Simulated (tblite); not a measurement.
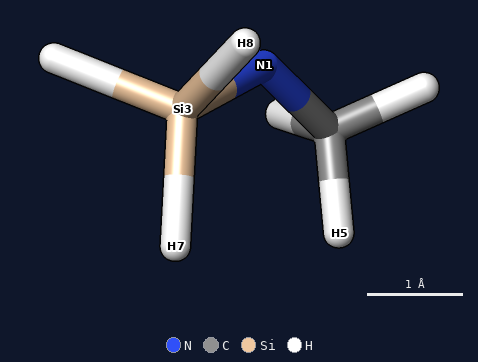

The input geometry (stick view, seen at a tilt; atoms are numbered from 1 in the order of the input).

**Run report: CH6NSi, frequency calculation**

The run: frequency calculation of CH6NSi, multiplicity 2, SMILES C[N][SiH3]. Method and program: GFN2-xTB harmonic vibrations, gas phase (tblite 0.8.0).

### Log
```
mode    cm-1     km/mol
  1      62.5     14.23
  2      98.9      9.17
  3     214.3      5.64
  4     482.0     57.10
  5     519.5     65.44
  6     742.8    103.60
  7     765.9     55.70
  8     782.7    129.98
  9     811.8    270.31
 10     991.9      0.43
 11    1055.6      2.26
 12    1275.5     30.48
 13    1377.4      2.42
 14    1413.9      8.81
 15    1441.3     37.87
 16    2171.9    270.49
 17    2176.6    416.33
 18    2205.7     18.21
 19    2853.5     11.69
 20    2872.3     57.34
 21    2900.8     15.65
ZPE 162.793  H(298)-E 180.529  G(298)-E 88.218 kJ/mol  S 309.61 J/(mol K)
```

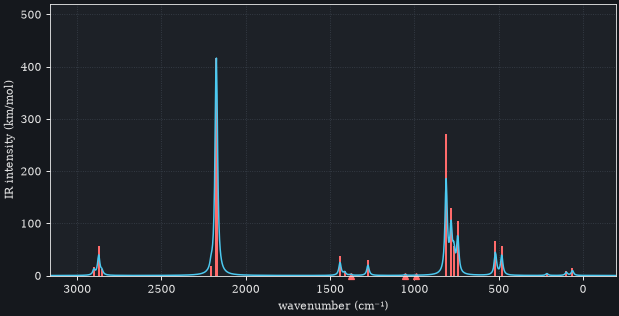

Harmonic infrared spectrum, unscaled: sticks (degenerate modes added up, dark ones marked on the axis) with a Lorentzian envelope of 16 cm⁻¹ full width, scaled to the tallest stick. 21 modes from 62 to 2901 cm⁻¹, none imaginary. The strongest line is at 2177 cm⁻¹ (416 km/mol).

This output came from the following input.

### Input file
```
{"job": {"kind": "ir", "xc": "GFN2-xTB", "basis": "xTB"}, "charge": 0, "multiplicity": 2}
N     -0.071968    -0.226887    -0.173111
C     -1.268814    -0.787384     0.257328
Si     1.530310    -0.743702    -0.206474
H     -2.015548    -0.698738    -0.542996
H     -1.204502    -1.834832     0.577894
H     -1.660732    -0.189884     1.092362
H      1.815705    -2.089290     0.312913
H      1.928892    -0.663493    -1.617037
H      2.266734     0.256968     0.576515
```

The first line tells a small driver script what to run in tblite; the rest is the geometry in Å.

Run as:
```bash
OMP_NUM_THREADS=1 python <driver script> task.json out
```

### Results in brief

- outcome: converged
- total energy: −266.4187 eV
- zero-point energy: 38.9080 kcal/mol
- hardware: 1 CPU thread, shared host
- peak memory: 0.5 GiB

Timing: a run of the GFN2-xTB harmonic vibrations calculation behind this (9 atoms in its input) needed 0.17 s of wall time on one thread of Arm Neoverse V1. The machine was shared, so the time is rough.
